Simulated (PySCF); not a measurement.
**One shape, several levels: NH3 (ammonia)**

Wanted: a comparison of 3 runs (M06-2X/6-31G, wB97X-V/6-31G, NEVPT2(2,2)/6-31G) of NH3 (ammonia). Input form: a Python script.

The calculation is run with PySCF 2.14.0.

4 further runs of the same task are left out: 4 set aside as unsound or not needed.

## Step 1: The molecule

The species is NH3 (4 atoms), meant as a singlet with charge 0. SMILES: `N`. The coordinates come from a GFN2-xTB relaxation.

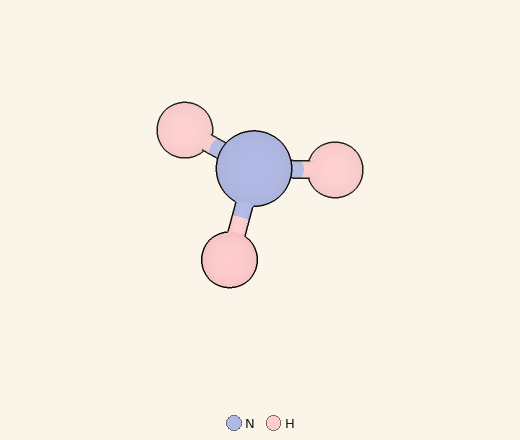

Viewed from a chosen angle; nitrogen light blue, hydrogen pink.

## Step 2: The energy at M06-2X/6-31G (run 1)

File calc.py:

```python
from pyscf import gto, dft

mol = gto.Mole()
mol.atom = 'N -0.068160 0.242830 0.108060; H 0.491930 -0.300470 0.753380; H -0.891960 -0.300620 -0.118350; H 0.468190 0.358250 -0.743090'
mol.max_memory = 1860
mol.verbose = 3
mol.charge = 0
mol.basis = '6-31g'
mol.spin = 0
mol.build()

myscf = dft.RKS(mol, xc='m06-2x')
myscf.conv_tol = 1e-10
myscf.grids.level = 5
myscf.kernel()
if not myscf.converged:
    myscf = myscf.newton().run(myscf.mo_coeff, myscf.mo_occ)

energy = myscf.e_tot
print(f'total energy: {energy:.8f} hartree')
```

On the command line:

```bash
$ OMP_NUM_THREADS=1 python calc.py
```

Log:

```text
converged SCF energy = -56.4938998383467
total energy: -56.49389984 hartree
```

It took 1.8 s on 1 thread of Arm Neoverse V2, shared host; peak memory 0.17 GiB.

## Step 3: A single-point energy at wB97X-V/6-31G (run 2)

File job.py:

```python
# N
from pyscf import gto, dft

system = gto.M(
    atom='''
N   -0.068160   0.242830   0.108060
H    0.491930  -0.300470   0.753380
H   -0.891960  -0.300620  -0.118350
H    0.468190   0.358250  -0.743090
''',
    verbose=3,
    max_memory=1860,
    spin=0,
    basis='6-31g',
)

mf = dft.RKS(system)
mf.xc = 'wb97x-v'
mf.nlcgrids.level = 1
mf.grids.level = 5
mf.conv_tol = 1e-10
mf.kernel()
if not mf.converged:
    mf = mf.newton().run(mf.mo_coeff, mf.mo_occ)

energy = mf.e_tot
print('Final energy', energy)
```

On the command line:

```bash
$ OMP_NUM_THREADS=1 python job.py
```

Log:

```text
converged SCF energy = -56.5047675047149
Final energy -56.50476750471491
```

Run time: 6.3 s. Hardware: 1 thread of Arm Neoverse V2, shared host; peak memory 0.16 GiB.

## Step 4: The energy at NEVPT2(2,2)/6-31G (run 3)

File input.py:

```python
import numpy
from pyscf import gto, scf, mp, mcscf, mrpt

system = gto.M(
    atom='N -0.068160 0.242830 0.108060; H 0.491930 -0.300470 0.753380; H -0.891960 -0.300620 -0.118350; H 0.468190 0.358250 -0.743090',
    charge=0,
    basis='6-31g',
    max_memory=1860,
    verbose=3,
)

mf = scf.RHF(system)
mf.conv_tol = 1e-10
mf.kernel()
if not mf.converged:
    mf = mf.newton().run(mf.mo_coeff, mf.mo_occ)

pt = mp.MP2(scf.addons.convert_to_uhf(mf)).run()
noons, natorbs = mcscf.addons.make_natural_orbitals(pt)
print('natural occupations', numpy.round(noons[:40], 4))
cas = mcscf.CASSCF(mf, 2, 2)
cas.fix_spin_(ss=0.0)
cas.natorb = True
cas.kernel(natorbs)
e_pt2 = mrpt.NEVPT(cas).kernel()
e_tot = cas.e_tot + e_pt2
print('E = %.10f Eh' % e_tot)
```

On the command line:

```bash
$ OMP_NUM_THREADS=1 python input.py
```

Log:

```text
converged SCF energy = -56.1618816900624
E(UMP2) = -56.2787767021791  E_corr = -0.116895012116681
E(SCS-UMP2) = -56.2813555591103  E_corr = -0.119473869047874
natural occupations [1.9999e+00 1.9880e+00 1.9797e+00 1.9770e+00 1.9770e+00 1.9000e-02
 1.9000e-02 1.7900e-02 1.2400e-02 3.3000e-03 3.3000e-03 2.0000e-03
 5.0000e-04 5.0000e-04 3.0000e-04]
CASSCF energy = -56.1804043523110
CASCI E = -56.1804043523110  E(CI) = -2.12235222863578  S^2 = 0.0000000
Sr    (-1)',   E = -0.00000000015085
Si    (+1)',   E = -0.00000000000989
Sijrs (0)  ,   E = -0.06662445219230
Sijr  (+1) ,   E = -0.00135531808615
Srsi  (-1) ,   E = -0.00986084968366
Srs   (-2) ,   E = -0.00207426473466
Sij   (+2) ,   E = -0.00047254072826
Sir   (0)' ,   E = -0.02044352515332
Nevpt2 Energy = -0.100830950739099
E = -56.2812353031 Eh
```

It took 0.8 s on 1 thread of Arm Neoverse V2, shared host; peak memory 0.12 GiB.

## Step 5: All runs side by side

| run | level | nlc grid | integration grid | energy (Eh) | dipole moment (D) of the reference | HOMO energy (eV) | LUMO energy (eV) | wall time |
| --- | --- | --- | --- | --- | --- | --- | --- | --- |
| 1 | M06-2X/6-31G | – | 5 | -56.493900 | 2.24 | -8.37 | 3.45 | 1.8 s |
| 2 | wB97X-V/6-31G | 1 | 5 | -56.504768 | 2.22 | -9.37 | 4.75 | 6.3 s |
| 3 | NEVPT2(2,2)/6-31G | – | – | -56.281235 | 2.26 | -11.22 | 5.88 | 0.8 s |

## Step 6: Outcome

```
                                    quantity         value
                         run 3: total energy  -56.28124 Eh
 run 3: dipole moment (Hartree–Fock density)        2.26 D
  run 3: HOMO energy (Hartree–Fock orbitals)     -11.22 eV
  run 3: LUMO energy (Hartree–Fock orbitals)       5.88 eV
run 3: HOMO–LUMO gap (Hartree–Fock orbitals)      17.10 eV
```

What this shows: Totals of different functionals can't be ranked against each other. All runs together took 8.9 s, the longest 6.3 s.
